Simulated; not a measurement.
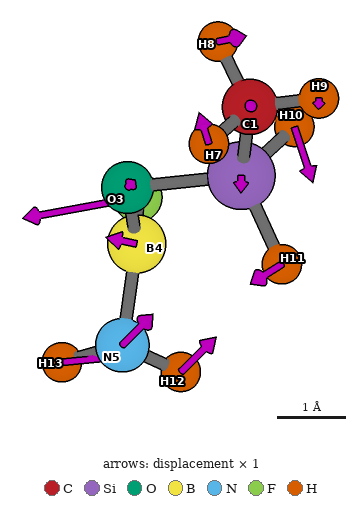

A relaxation of CH$_{7}$BFNOSi. The starting structure is drawn; purple arrows show the displacements, at their true length. The two geometries are superimposed by the best rigid fit.

A ball-and-stick model, seen from a free direction.

The run was meant to prepare an end point of a later path (torsion) calculation, from a guessed geometry; whether the relaxed structure still is that end point isn't judged here.

The calculation used RKS PBE/STO-3G. (no spin polarisation; force threshold 0.015 eV/Å; at most 40 steps)

Atoms of which element are displaced furthest, and by how much?

Fluorine: up to 1.95 Å, against 1.16 Å for hydrogen.

Describe the change and its energy.

The energy falls by 45.2 kcal/mol in 37 accepted moves (39 points after the start). Largest force component: 3.3 eV/Å at the start, 0.0067 eV/Å at the end. The line search rejected the trial steps at points 18, 35 of the run, counted from 0. The forces were under the threshold at step 16 (counted from 0), but the run went on from there. The F atom moves most after the best rigid fit: 1.95 Å. Largest moves by element: F 1.95 Å, H 1.16 Å, N 0.84 Å, B 0.49 Å, Si 0.29 Å, O 0.22 Å. Near-neighbour distances that change, for instance: B–F 1.462 → 1.347 Å, B–O 1.497 → 1.388 Å, B–N 1.507 → 1.439 Å, H–N 1.103 → 1.043 Å. Bond angles that change, for instance: B–N–H 102.8° → 125.6°, Si–O–B 101.5° → 121.5°, B–N–H 107.8° → 122.5°. Among other motions, groups turn about B–O by about 90°.

Limits of the set-up: STO-3G is a minimal basis, so the numbers are rough.

Cost: the PBE/STO-3G relaxation behind this (13 atoms in its input) needed 1.8 min on one thread of Intel Xeon Platinum 8488C (Sapphire Rapids), with a peak memory of 0.23 GiB. Launch command: `dft run input.yaml --threads 1 --pin off --max-ram 2048MiB --backend cpu --events-out ev --progress --plain --runs-dir out`. The host was shared, so the time is rough. The program was a development build.
